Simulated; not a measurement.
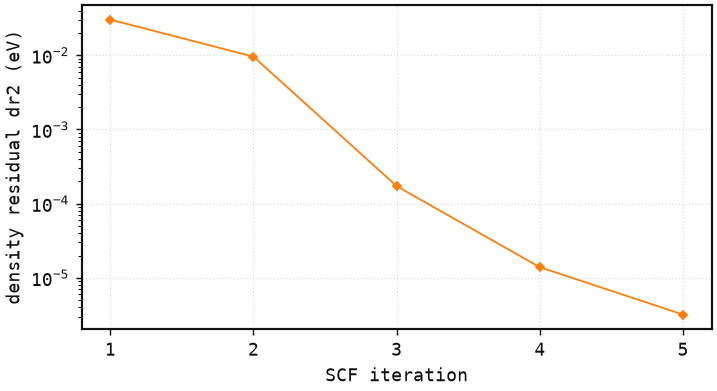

The plot shows the SCF iterations of a calculation: density residual dr2. The starting density is a sum of atomic densities corrected by a trained network.

TaTiGe4 (6 atoms in the cell), run with an electronic-structure code.

```
crystal:
  lattice:
    - [0.0, 4.3506821, 4.4343361]
    - [2.5354921, 0.0, 4.4343361]
    - [2.5354921, 4.3506821, 0.0]
  atoms:
    - { symbol: Ti, position: [0.5, 0.5, 0.5] }
    - { symbol: Ta, position: [0.75, 0.75, 0.75] }
    - { symbol: Ge, position: [0.083686, 0.416314, 0.083686] }
    - { symbol: Ge, position: [0.161803, 0.838197, 0.161803] }
    - { symbol: Ge, position: [0.838197, 0.161803, 0.838197] }
    - { symbol: Ge, position: [0.416314, 0.083686, 0.416314] }
basis:
  ecutwfc: 420
kpoints:
  mp_grid: { grid: [10, 10, 10] }
hamiltonian:
  xc: pbe
scf:
  occupations: { method: gaussian, width: 0.1 }
  max_iter: 5
output:
  forces: true
  eigenvalues: true
  stress: true
```

Command:
```bash
dft run input.yaml --threads 4 --pin off --max-ram 8192MiB --backend cpu --events-out ev --progress --plain --runs-dir out
```

How did this run end?

Answer. The run gave up at step 5 without converging. The residual is still falling at the last step (down to 3 × 10⁻⁶).

Read the residual at the first and at the last step drawn.

Answer. It starts near 0.03 and ends near 3 × 10⁻⁶ eV.

What lies behind the failure?

Answer. The input holds a fault, too few SCF iterations: scf.max_iter set to 5.

A run of the calculation behind this (6 atoms in its input) lasted 8.9 s of wall time on 4 threads of Intel Xeon Gold 6455B (Sapphire Rapids), with a peak memory of 0.85 GiB. The host was shared, and the program was a development build.
